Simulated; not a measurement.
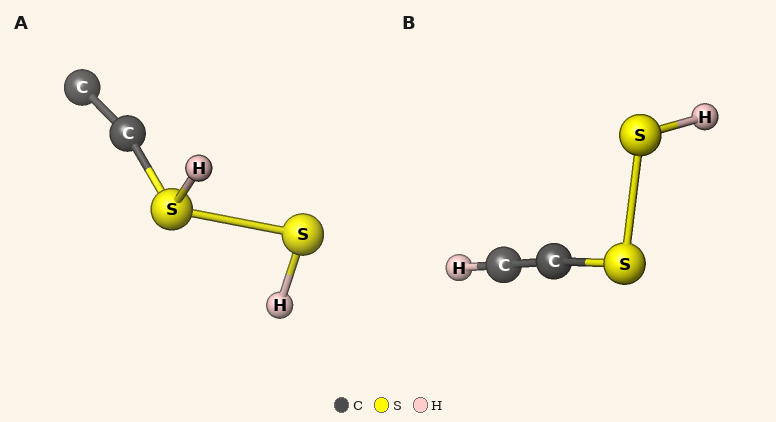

2 stationary structures of one formula. Geometries: PBE0-D4/def2-TZVP. Electronic energies: RHF-CCSD(T) (frozen core)/def2-TZVPP, without zero-point energy. No frequency run is at hand to confirm each as a minimum.

**Rank them by energy, lowest first.**

B is lowest (C1); A lies 312.2 kJ/mol above it (C1).

Give E(B) − E(A) in kJ/mol at these levels too: B3LYP-D4/def2-TZVPP; ωB97M-V/def2-TZVPP; PBE0-D4/def2-TZVPP; RHF-CCSD(T) (frozen core)/def2-TZVPP; r2SCAN-D4/def2-TZVPP; PBE-D4/def2-TZVPP; PBE0-D4/def2-TZVP.

| level | E(B) − E(A) (kJ/mol) |
| --- | --- |
| B3LYP-D4/def2-TZVPP | −301.9 |
| ωB97M-V/def2-TZVPP | −312.7 |
| PBE0-D4/def2-TZVPP | −307.6 |
| RHF-CCSD(T) (frozen core)/def2-TZVPP | −312.2 |
| r2SCAN-D4/def2-TZVPP | −296.5 |
| PBE-D4/def2-TZVPP | −290.6 |
| PBE0-D4/def2-TZVP | −307.7 |

Timing: 14 timed runs behind this (inputs of 6 atoms) took 1.9 to 44 s of wall time each (median 4.5 s), on 2 threads of Arm Neoverse V1. The hosts were shared with other jobs. The program was a development build.
